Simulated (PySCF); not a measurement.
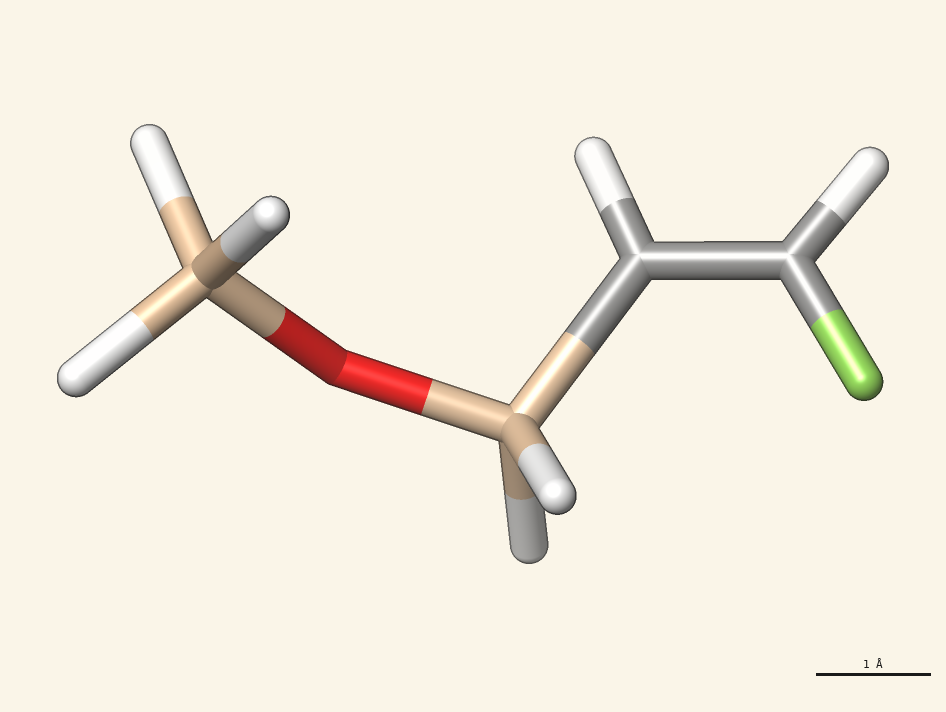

Rendered structure (stick style). Every bond is drawn as one stick, whatever its order. Colours: fluorine green, carbon grey, silicon light orange, oxygen red, hydrogen white.

The computed structure is the end point of a PBE0-D3(BJ)/def2-SVP optimisation. No frequency run is at hand to confirm it as a minimum.

**What is the molecular formula?**

C₂H₇FOSi₂, 13 atoms: 2 carbon, 7 hydrogen, 1 fluorine, 1 oxygen and 2 silicon.

**Name functional groups in it.**

Among them: alkene, C–F bond, Si–H bond, Si–O bond.

**Give a SMILES string for it.**

F/C=C\[SiH2]O[SiH3]

**Count the bonded pairs by element.**

5 Si–H, 2 O–Si, 2 C–H, 1 C–F, 1 C–C, 1 C–Si.

**Describe its rings.**

It has no ring.

More results for the same structure follow; atom numbers are the same in all pictures, views and colours differ.

**Geometry**

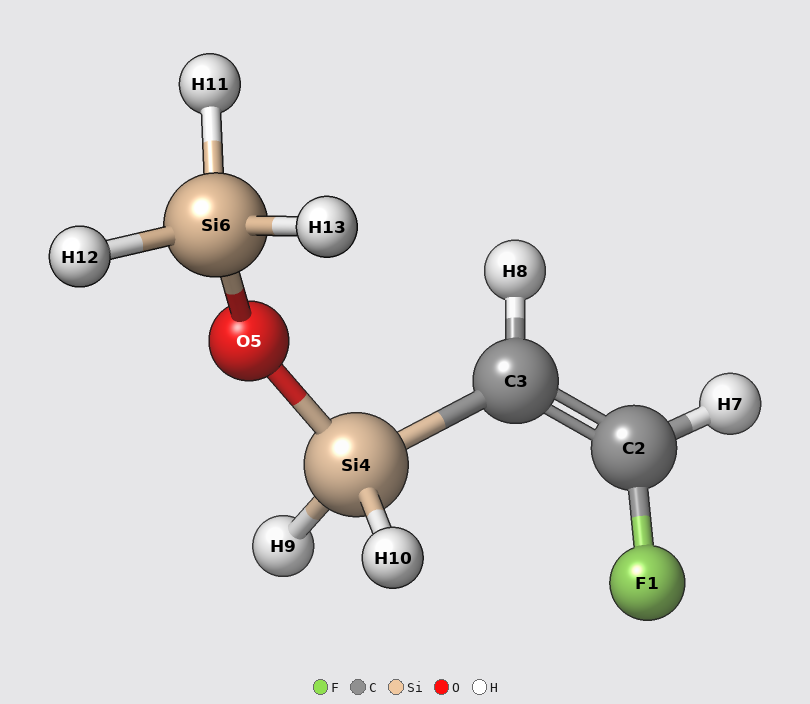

No frequency run is at hand to confirm it as a minimum.

List the bonds and their lengths.

```
   bond  length (Å)   order
  F1–C2       1.332  single
  C2–C3       1.330  double
  C2–H7       1.096  single
 C3–Si4       1.867  single
  C3–H8       1.095  single
 Si4–O5       1.660  single
 Si4–H9       1.490  single
Si4–H10       1.493  single
 O5–Si6       1.656  single
Si6–H11       1.492  single
Si6–H12       1.492  single
Si6–H13       1.496  single
```

**Levels of theory compared**

No frequency run is at hand to confirm it as a minimum. Program: PySCF 2.14.0.

At this fixed geometry, give dipole (D), HOMO–LUMO gap (eV) at these levels: PBE0/6-311+G(2d,p); PBE0/6-31G*; PBE0/IGLO-III; PBE0/aug-cc-pVDZ; PBE0/cc-pVDZ; PBE0/cc-pVTZ; PBE0/def2-SVP; PBE0/def2-TZVP; PBE0/pcSseg-0; PBE0/pcSseg-2.

| level | dipole (D) | HOMO–LUMO gap (eV) |
| --- | --- | --- |
| PBE0/6-311+G(2d,p) | 1.52 | 7.20 |
| PBE0/6-31G* | 1.60 | 7.41 |
| PBE0/IGLO-III | 1.50 | 7.23 |
| PBE0/aug-cc-pVDZ | 1.46 | 7.20 |
| PBE0/cc-pVDZ | 1.52 | 7.34 |
| PBE0/cc-pVTZ | 1.50 | 7.28 |
| PBE0/def2-SVP | 1.55 | 7.37 |
| PBE0/def2-TZVP | 1.51 | 7.25 |
| PBE0/pcSseg-0 | 1.82 | 7.50 |
| PBE0/pcSseg-2 | 1.54 | 7.24 |

**Quadrupole coupling**

No frequency run is at hand to confirm it as a minimum. Electric field gradients from the ground-state density, PBE0/def2-SVP (PySCF 2.14.0), non-relativistic apart from any core potentials.

Give the largest field-gradient component, the quadrupole coupling constant and the asymmetry for 17O at O5 (Q = −25.6 mb).

```json
{"atom": "O5", "V_zz (a.u.)": "1.078", "e²qQ/h (MHz)": "−6.48", "η": "0.18"}
```

**NMR shielding**

The questions are on isotropic NMR shieldings of the H atoms. No frequency run is at hand to confirm it as a minimum. Level of theory: GIAO PBE0/6-31G* NMR shielding, non-relativistic, gas phase (PySCF 2.14.0).

**Which H atom is the most shielded (lowest chemical shift)?**

H8 (27.58 ppm).

**Which H atom is the least shielded (highest chemical shift)?**

H7 (25.07 ppm).

**How wide is the range of H shifts?**

2.51 ppm.

List the isotropic NMR shieldings of the H atoms.

| atom | σ (ppm) |
| --- | --- |
| H7 | 25.07 |
| H8 | 27.58 |
| H9 | 26.33 |
| H10 | 26.16 |
| H11 | 26.71 |
| H12 | 26.69 |
| H13 | 26.63 |

**Charges**

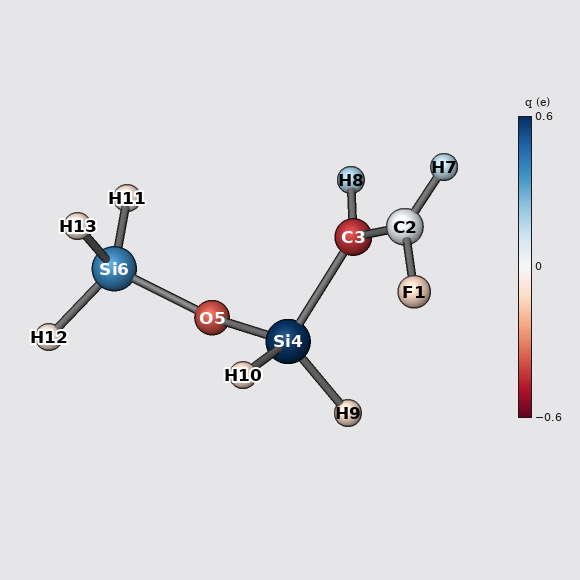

Atoms are coloured by their ESP-fitted charges. No frequency run is at hand to confirm it as a minimum. Method: PBE0/6-311+G(2d,p), gas phase (PySCF 2.14.0).

List the ESP-fitted charges.

```
atom  value (e)
  F1      −0.12
  C2       0.04
  C3      −0.44
 Si4       0.59
  O5      −0.38
 Si6       0.39
  H7       0.15
  H8       0.19
  H9      −0.10
 H10      −0.10
 H11      −0.07
 H12      −0.07
 H13      −0.08
```

Cost: 11 timed runs behind this (inputs of 13 atoms) needed 5.8 to 89 s of wall time each (median 24 s), on one thread of Arm Neoverse V1. Of these: PBE0/pcSseg-0 NMR shielding, 5.8 s; PBE0/def2-SVP NMR shielding, 10 s; PBE0/6-311+G(2d,p) NMR shielding, 23 s; PBE0/def2-TZVP NMR shielding, 28 s; PBE0/cc-pVTZ NMR shielding, 38 s; PBE0-D3(BJ)/def2-SVP geometry optimisation, 89 s. This isn't a like-for-like benchmark. The hosts were shared with other jobs.
